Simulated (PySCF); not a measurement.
## Run report: CH$_{8}$ClNSi$_{2}$, geometry relaxation

CH$_{8}$ClNSi$_{2}$, SMILES C[Si](N)([SiH3])Cl, computed with PBE0-D3(BJ)/def2-SVP geometry optimisation, gas phase (PySCF 2.14.0).

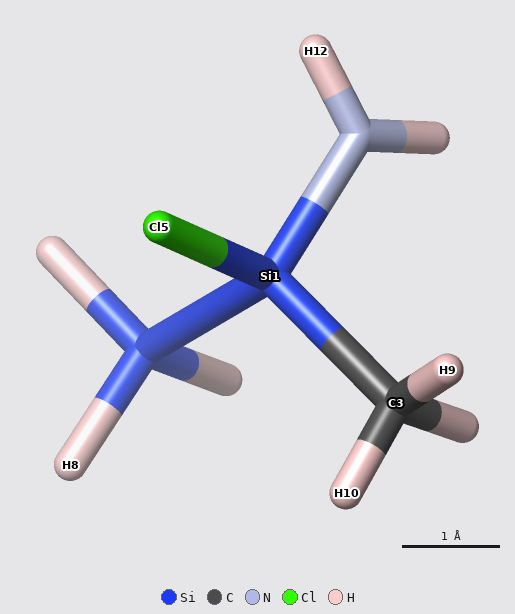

**Figure 1.** The input geometry (stick view, seen at a tilt; atoms are numbered from 1 in the order of the input). Bond lengths as drawn: Cl–Si 2.02 Å, C–H 1.06 to 1.10 Å, C–Si 1.93 Å, H–N 0.98 to 1.05 Å, H–Si 1.45 to 1.47 Å, N–Si 1.75 Å and Si–Si 2.33 Å.

### The input
```
{"job": {"xc": "PBE0", "basis": "def2-SVP", "d3": "d3bj", "grid": 2, "kind": "geom", "shake": 0.01}, "charge": 0, "multiplicity": 1}
Si     0.358739    -0.378767    -0.203919
Si     0.524106     1.063260     1.618667
C     -1.414464    -1.131259    -0.370196
N      0.708514     0.331198    -1.766384
Cl     1.704486    -1.874928    -0.090060
H      1.851057     1.692174     1.732550
H     -0.415679     2.175651     1.499633
H      0.268954     0.419117     2.897156
H     -1.445429    -1.825763    -1.169781
H     -1.669642    -1.667088     0.553197
H     -2.158455    -0.370211    -0.520556
H      1.636338     0.474832    -2.040686
H      0.061685     1.074411    -2.132218
```

The first line tells a small driver script what to run in PySCF; the rest is the geometry in Å.

Command:
```bash
OMP_NUM_THREADS=1 python <driver script> task.json out
```

### The program's output
```
step   0  E = -1136.03597349  max force = 0.055193
step   1  E = -1136.04570303  max force = 0.010982
step   2  E = -1136.04661860  max force = 0.004554
step   3  E = -1136.04684172  max force = 0.001302
step   4  E = -1136.04693409  max force = 0.001890
step   5  E = -1136.04705520  max force = 0.002381
step   6  E = -1136.04720162  max force = 0.003317
step   7  E = -1136.04742106  max force = 0.003047
step   8  E = -1136.04773367  max force = 0.002374
step   9  E = -1136.04817112  max force = 0.002917
step  10  E = -1136.04861059  max force = 0.005946
step  11  E = -1136.04918393  max force = 0.006780
step  12  E = -1136.04962312  max force = 0.007206
step  13  E = -1136.05019984  max force = 0.005489
step  14  E = -1136.05065020  max force = 0.003609
step  15  E = -1136.05090815  max force = 0.002246
step  16  E = -1136.05099407  max force = 0.001401
step  17  E = -1136.05101550  max force = 0.000662
step  18  E = -1136.05102479  max force = 0.000161
optimisation converged
```

### Trajectory as extended XYZ (Å, eV, eV/Å), 8 of the 19 frames kept, from step=0 to step=18
```
13
Properties=species:S:1:pos:R:3:forces:R:3 step=0 energy=-30913.11341
Si    0.3587   -0.3788   -0.2039   -1.8229   0.4814  -1.4253
Si    0.5241    1.0633    1.6187    0.3710  -0.0755  -0.2220
C    -1.4145   -1.1313   -0.3702    1.5059   0.6712   1.6702
N     0.7085    0.3312   -1.7664   -2.8381   0.6705   0.5251
Cl    1.7045   -1.8749   -0.0901    0.9159  -0.9718   0.3755
H     1.8511    1.6922    1.7326    0.4938   0.0995  -0.1011
H    -0.4157    2.1757    1.4996   -0.5753   0.4692  -0.1890
H     0.2690    0.4191    2.8972   -0.2108  -0.4756   0.6932
H    -1.4454   -1.8258   -1.1698    0.0739  -0.9213  -1.2400
H    -1.6696   -1.6671    0.5532   -0.0628  -0.0529   0.1368
H    -2.1585   -0.3702   -0.5206   -0.6104   0.7218  -0.1717
H     1.6363    0.4748   -2.0407    1.7498   0.4126  -0.5250
H     0.0617    1.0744   -2.1322    1.0102  -1.0291   0.4732
13
Properties=species:S:1:pos:R:3:forces:R:3 step=3 energy=-30913.40915
Si    0.2284   -0.5144   -0.3695    0.0215  -0.0670  -0.0175
Si    0.5889    0.9440    1.4343   -0.0226   0.0138   0.0177
C    -1.4649   -1.2942   -0.2920    0.0013  -0.0048  -0.0025
N     0.4764    0.1541   -1.9410    0.0046   0.0272  -0.0387
Cl    1.6865   -1.9979   -0.1539   -0.0382   0.0358   0.0163
H     1.9841    1.4829    1.4230    0.0108  -0.0085  -0.0158
H    -0.3553    2.1067    1.3423    0.0062  -0.0048   0.0060
H     0.3490    0.2583    2.7434    0.0096   0.0024   0.0023
H    -1.5661   -2.0502   -1.0861    0.0132   0.0024   0.0066
H    -1.6141   -1.7822    0.6829   -0.0233  -0.0024  -0.0070
H    -2.2578   -0.5410   -0.4259    0.0046   0.0141   0.0172
H     1.4154    0.4071   -2.2284   -0.0022   0.0439   0.0013
H    -0.2137    0.7771   -2.3483    0.0145  -0.0519   0.0142
13
Properties=species:S:1:pos:R:3:forces:R:3 step=5 energy=-30913.41496
Si    0.2286   -0.5262   -0.3546   -0.1029   0.1224  -0.1174
Si    0.5891    0.9498    1.4346    0.0484  -0.0183   0.0250
C    -1.4689   -1.3001   -0.3103    0.0233   0.0073   0.0698
N     0.4816    0.1417   -1.9292    0.0470  -0.0067   0.0526
Cl    1.6897   -1.9863   -0.1058    0.0723  -0.1084   0.0359
H     1.9935    1.4650    1.3776   -0.0056   0.0087   0.0029
H    -0.3379    2.1254    1.3623   -0.0147  -0.0011  -0.0107
H     0.3836    0.2751    2.7555   -0.0001   0.0053  -0.0044
H    -1.5608   -2.0510   -1.1093   -0.0100  -0.0023  -0.0182
H    -1.6454   -1.7911    0.6588    0.0018  -0.0051  -0.0152
H    -2.2488   -0.5343   -0.4491   -0.0082  -0.0022  -0.0166
H     1.4001    0.4839   -2.1902   -0.0047   0.0149   0.0217
H    -0.2477    0.6986   -2.3595   -0.0466  -0.0145  -0.0256
13
Properties=species:S:1:pos:R:3:forces:R:3 step=8 energy=-30913.43342
Si    0.2308   -0.5366   -0.3241    0.0014   0.0594   0.0467
Si    0.6275    0.9598    1.4401    0.0495   0.0153  -0.0748
C    -1.4734   -1.2962   -0.3522   -0.0396   0.0309  -0.0116
N     0.5084    0.1457   -1.8828   -0.0333   0.1199   0.1221
Cl    1.6526   -2.0248    0.0584    0.0028  -0.0730  -0.0300
H     2.0276    1.4696    1.2819   -0.0177   0.0219   0.0283
H    -0.3014    2.1351    1.3983   -0.0099  -0.0040  -0.0033
H     0.5089    0.3085    2.7807   -0.0149  -0.0246  -0.0112
H    -1.5513   -2.0154   -1.1828   -0.0051  -0.0062   0.0058
H    -1.7006   -1.8241    0.5847    0.0408  -0.0177   0.0195
H    -2.2330   -0.5098   -0.4935    0.0019  -0.0256  -0.0076
H     1.2494    0.8184   -2.0446    0.0111  -0.0558  -0.0112
H    -0.2887    0.3200   -2.4831    0.0128  -0.0404  -0.0726
13
Properties=species:S:1:pos:R:3:forces:R:3 step=10 energy=-30913.45728
Si    0.2159   -0.5114   -0.3231    0.2208  -0.3058   0.1660
Si    0.6609    0.9736    1.4282   -0.0835   0.0859  -0.0611
C    -1.4833   -1.2859   -0.3373   -0.0507   0.0195  -0.0965
N     0.5115    0.2197   -1.8436   -0.2235   0.1223   0.0153
Cl    1.5640   -2.0991    0.0897   -0.1345   0.1764  -0.0975
H     2.0291    1.5554    1.2591    0.0084  -0.0137  -0.0013
H    -0.3269    2.1025    1.4219    0.0246  -0.0050   0.0236
H     0.5854    0.2793    2.7477   -0.0002  -0.0217   0.0086
H    -1.5718   -1.9747   -1.1945    0.0238   0.0029   0.0322
H    -1.6661   -1.8676    0.5770    0.0155   0.0117   0.0268
H    -2.2642   -0.5154   -0.4362    0.0061  -0.0033   0.0294
H     1.0860    1.0427   -1.9662    0.0906  -0.0514  -0.0319
H    -0.0839    0.0311   -2.6418    0.1027  -0.0177  -0.0136
13
Properties=species:S:1:pos:R:3:forces:R:3 step=13 energy=-30913.50053
Si    0.1914   -0.4826   -0.3533   -0.0498  -0.0729  -0.1481
Si    0.6190    0.9894    1.4097    0.0105  -0.0872   0.1136
C    -1.5026   -1.2651   -0.2743    0.1060  -0.0160   0.0476
N     0.4291    0.3393   -1.8397   -0.0406   0.2823  -0.1511
Cl    1.5338   -2.0884   -0.1543    0.0921  -0.0539   0.1268
H     1.9621    1.6343    1.2868    0.0202  -0.0149  -0.0276
H    -0.4171    2.0670    1.4770   -0.0150  -0.0013  -0.0290
H     0.5705    0.2088    2.6867    0.0204   0.0508   0.0025
H    -1.6359   -1.9550   -1.1216   -0.0279  -0.0184  -0.0204
H    -1.5593   -1.8581    0.6518   -0.0837   0.0032  -0.0283
H    -2.3154   -0.5250   -0.2809    0.0064   0.0409  -0.0075
H     1.2567    0.9082   -1.9712    0.0649   0.0571   0.0736
H     0.1242   -0.0226   -2.7357   -0.1034  -0.1694   0.0480
13
Properties=species:S:1:pos:R:3:forces:R:3 step=15 energy=-30913.51980
Si    0.1890   -0.4925   -0.3467   -0.1155   0.0651   0.0722
Si    0.6206    0.9859    1.4137    0.0309  -0.0181   0.0010
C    -1.5041   -1.2779   -0.2919    0.0300  -0.0523   0.0225
N     0.3787    0.3633   -1.8297    0.0587   0.0067   0.0153
Cl    1.5714   -2.0578   -0.0997    0.0608  -0.0372  -0.0016
H     1.9585    1.6279    1.2157   -0.0084   0.0059   0.0010
H    -0.4186    2.0603    1.4873   -0.0009   0.0077  -0.0035
H     0.6355    0.2439    2.7113   -0.0057   0.0004   0.0025
H    -1.6434   -1.9544   -1.1504   -0.0146   0.0149  -0.0104
H    -1.6181   -1.8774    0.6239    0.0082   0.0112  -0.0032
H    -2.2915   -0.5097   -0.3118    0.0019   0.0094  -0.0342
H     1.1902    0.9627   -1.9414    0.0027  -0.0015   0.0019
H     0.1885   -0.1240   -2.6993   -0.0481  -0.0122  -0.0634
13
Properties=species:S:1:pos:R:3:forces:R:3 step=18 energy=-30913.52297
Si    0.1914   -0.4894   -0.3362   -0.0025   0.0032   0.0042
Si    0.6256    0.9867    1.4242   -0.0012   0.0013   0.0014
C    -1.4973   -1.2831   -0.2997   -0.0027   0.0027  -0.0062
N     0.3790    0.3586   -1.8235   -0.0029  -0.0060  -0.0074
Cl    1.5942   -2.0423   -0.0828   -0.0013   0.0007  -0.0008
H     1.9689    1.6185    1.2339    0.0010  -0.0016  -0.0022
H    -0.4041    2.0719    1.4835    0.0016   0.0006   0.0016
H     0.6217    0.2511    2.7256   -0.0009  -0.0004  -0.0006
H    -1.6217   -1.9653   -1.1559    0.0083  -0.0046   0.0034
H    -1.6293   -1.8706    0.6206   -0.0013   0.0012   0.0019
H    -2.2831   -0.5138   -0.3486   -0.0003  -0.0037   0.0005
H     1.2097    0.9220   -1.9709    0.0024   0.0047   0.0001
H     0.1017   -0.0942   -2.6894   -0.0001   0.0019   0.0039
```

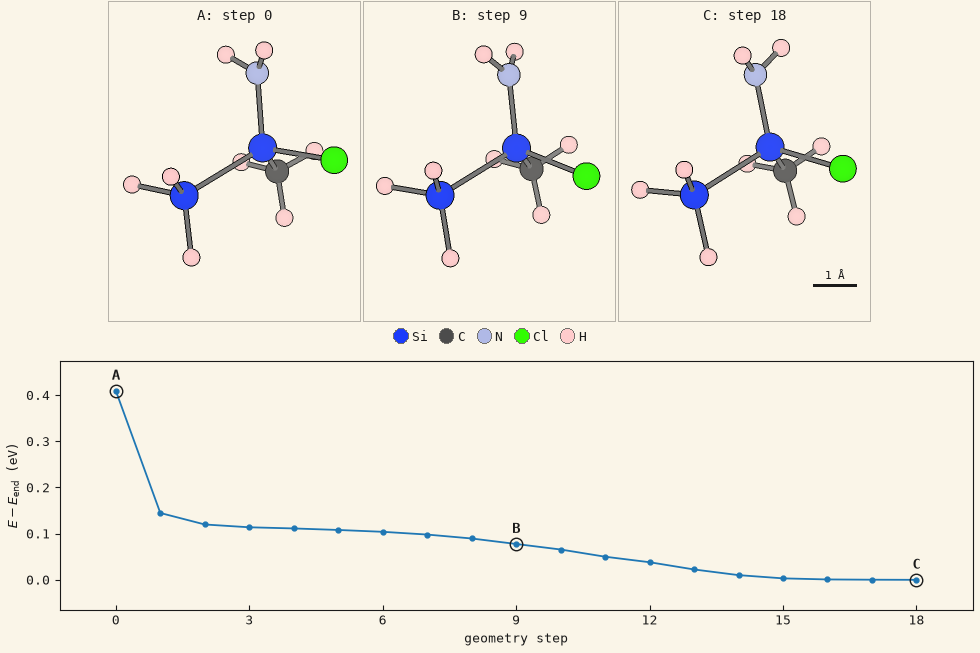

**Figure 2.** Frames of the relaxation (ball-and-stick view, seen at a tilt) above the curves, on which the letters mark them (steps are counted from 0).

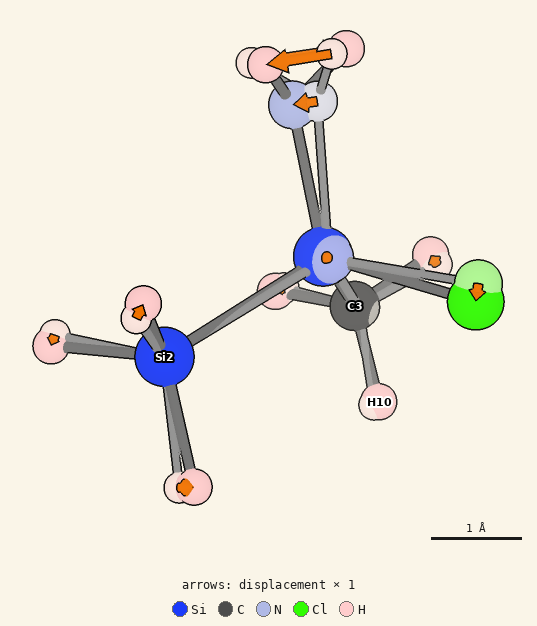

**Figure 3.** Start (faint) and end (solid) with the displacements as orange arrows, at true length (ball-and-stick view, seen at a tilt). The two geometries are laid on each other by the best rigid fit. The atom that moves furthest after the best rigid fit is H13 (1.07 Å). Largest moves by element: H 1.07 Å, N 0.28 Å, Cl 0.20 Å, Si 0.11 Å, C 0.05 Å. Distances before and after: Si1–Cl5 2.016 → 2.108 Å, Si1–C3 1.933 → 1.866 Å, C3–H9 1.060 → 1.102 Å, Si2–H8 1.454 → 1.495 Å. Among the angles that change: N4–Si1–Cl5 102.6° → 113.2°, Si2–Si1–Cl5 111.6° → 104.5°, Si2–Si1–N4 115.6° → 108.6°. The energy falls by 0.410 eV in 18 geometry steps. The largest force component goes from 2.8 to 0.0083 eV/Å. (Atoms are counted from 1 in the order of the input.)

### Key numbers

```csv
quantity,value
outcome,converged
total energy,−1136.051025 hartree
dipole moment,2.15 D
point group,C1
hardware,"1 CPU thread, shared host"
wall time,4.8 min
peak memory,0.59 GiB
```

Hardware used: one thread of Arm Neoverse N1. The machine was shared with other jobs.
